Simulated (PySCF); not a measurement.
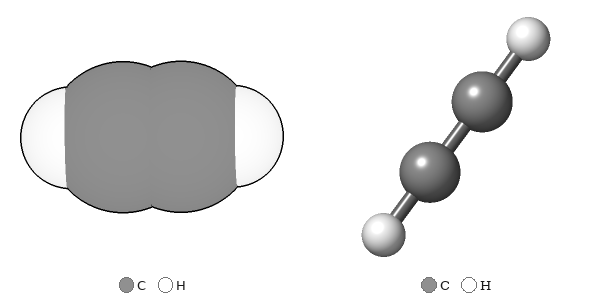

Both panels show the same species.

The geometry was computed by an optimisation with PBE0-D3(BJ)/def2-SVP. No frequency run is at hand to confirm it as a minimum.

Question: Give the formula.

Answer: C₂H₂, 4 atoms: 2 carbon and 2 hydrogen.

Question: Name functional groups in it.

Answer: Among them: alkyne.

Question: Write the SMILES.

Answer: C#C

Timing: the PBE0-D3(BJ)/def2-SVP geometry optimisation behind this (4 atoms in its input) took 2 s of wall time on one thread of Arm Neoverse V1, with a peak memory of 0.24 GiB. The host was shared, so the time is rough.
